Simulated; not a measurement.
**Mo3W: a trial structure relaxed**

Aim: relax Mo3W from this start, A15 type (Pm-3n, No. 223), and see where it ends.

Program: an electronic-structure code. Level of theory: DFT PBE, scalar-relativistic, plane waves, PAW. These are calculated values, not measurements.

### Step 1. The structure to begin with

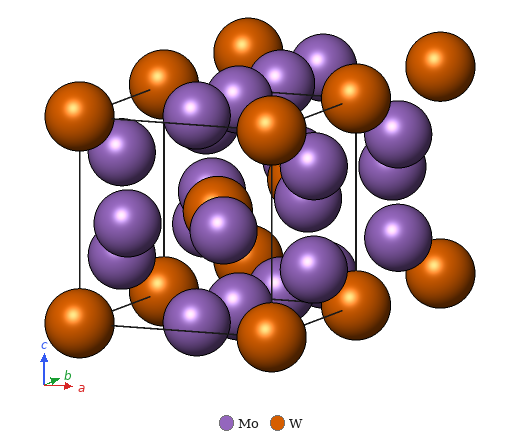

Start, viewed slightly off an axis; molybdenum purple, tungsten orange. 1×2×1 cells are drawn. Atoms on the faces are drawn again on the opposite ones.

Coordinates:

```cif
data_structure
_symmetry_space_group_name_H-M 'Pm-3n'
_symmetry_Int_Tables_number 223
_cell_length_a 4.9969
_cell_length_b 4.9969
_cell_length_c 4.9969
_cell_angle_alpha 90.000
_cell_angle_beta 90.000
_cell_angle_gamma 90.000
_cell_volume 124.77
loop_
_atom_site_label
_atom_site_type_symbol
_atom_site_symmetry_multiplicity
_atom_site_Wyckoff_symbol
_atom_site_fract_x
_atom_site_fract_y
_atom_site_fract_z
_atom_site_occupancy
Mo1 Mo 6 c 0.00000 0.50000 0.25000 1
W1 W 2 a 0.00000 0.00000 0.00000 1
```

### Step 2. Quick check of gap, pressure and forces

File input.yaml:

```yaml
crystal:
  lattice:
    - [4.996891311, 0.0, 0.0]
    - [0.0, 4.996891311, 0.0]
    - [0.0, 0.0, 4.996891311]
  atoms:
    - { symbol: Mo, position: [0.0, 0.5, 0.25] }
    - { symbol: Mo, position: [0.0, 0.5, 0.75] }
    - { symbol: Mo, position: [0.25, 0.0, 0.5] }
    - { symbol: Mo, position: [0.75, 0.0, 0.5] }
    - { symbol: Mo, position: [0.5, 0.75, 0.0] }
    - { symbol: Mo, position: [0.5, 0.25, 0.0] }
    - { symbol: W, position: [0.0, 0.0, 0.0] }
    - { symbol: W, position: [0.5, 0.5, 0.5] }
basis:
  ecutwfc: 420
kpoints:
  mp_grid: { grid: [4, 4, 4] }
hamiltonian:
  xc: pbe
scf:
  occupations: { method: gaussian, width: 0.1 }
  lower_state_search: "off"
output:
  forces: true
  stress: true
  eigenvalues: true
```

Started as:

```console
$ dft run input.yaml --threads 1 --pin off --max-ram 2560MiB --backend cpu --events-out ev --progress --plain --runs-dir out
```

Log, shortened:

```text
Warning: RAYON_NUM_THREADS=1 ignored (pool sized by the plan → 1); use --threads N
[...]
Pseudopotentials: kind: paw
Pseudopotential: Mo, paw, valence charge 14, recommended cutoff 420 eV (normal), Mo.paw
Pseudopotential: W, paw, valence charge 14, recommended cutoff 420 eV (normal), W.paw
Functional definition: PBE
[...]
Crystal: 8 atoms, lattice volume = 124.767 Å³
Basis set: ecut = 420 eV, 2469 PW (Γ), exchange–correlation on 72×72×72 points (8 copies of the dense FFT grid, shifted against one another)
Bands: 68, of which v1, the nominal top of the filled ones, is band 56 counted from 1 (55 counted from 0)
Symmetry: 48 space group operations
Space group: Pm-3n (ITA 223), of the structure as read, at distance tolerance 5.0e-5 Å
[...]
Entropy (-TS):   -0.020494 eV (-2.562 meV/atom)
Fermi energy:    21.450405 eV
[...]
--- Forces (eV/Å), atoms counted from 1 ---
  atom   1  Mo    -0.00000000     0.00000000    -0.00000000
  atom   2  Mo    -0.00000000     0.00000000     0.00000000
  atom   3  Mo     0.00000000     0.00000000     0.00000000
  atom   4  Mo     0.00000000    -0.00000000     0.00000000
  atom   5  Mo    -0.00000000     0.00000000     0.00000000
  atom   6  Mo     0.00000000    -0.00000000     0.00000000
  atom   7  W     -0.00000000     0.00000000     0.00000000
  atom   8  W     -0.00000000    -0.00000000     0.00000000
[...]
--- Stress (GPa, compression-positive) ---
        9.808328       0.000000       0.000000
        0.000000       9.808328       0.000000
        0.000000       0.000000       9.808328
  P = ⅓ Tr σ = 9.8083 GPa (98.083 kbar)
--- Band table (eV; the first three rows and the last of 10) ---
[...]
```

Run time: 4.7 s. Hardware: 1 thread of Arm Neoverse V2, shared host; peak memory 0.4 GiB.

From the probe: pressure 9.8 GPa, largest force 0.00 eV/Å, gap on this mesh none (metal). With stress or forces this large, a rough relaxation on a coarse mesh goes ahead of the careful one.

[end of part 1 of 4]
